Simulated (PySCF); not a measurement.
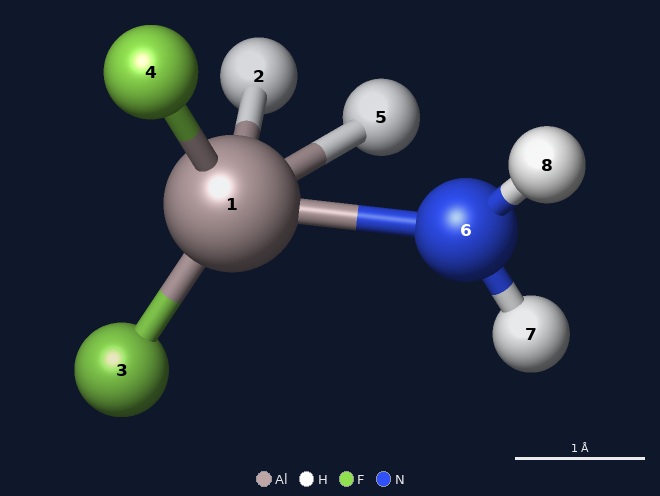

Source: calculation with PySCF.

The view is orthographic, and the bar gives the scale. Geometry: start.

Give an XYZ file in the frame of the picture: x to the right, y up, z towards the viewer, origin at the mean of the atomic positions.

```xyz
8
AlF2H4N
Al  -0.81  -0.06   0.19
H   -0.60   0.93  -1.22
F   -1.67  -1.35  -0.35
F   -1.44   0.96   1.31
H    0.35   0.61  -0.90
N    1.01  -0.26   0.23
H    1.52  -1.07  -0.11
H    1.64   0.24   0.84
```

Run time: the PBE0-D4/def2-SVP run behind this (8 atoms in its input) needed 56 s (wall time) on 4 threads of Arm Neoverse V2. The host was shared with other jobs, which can slow a run.
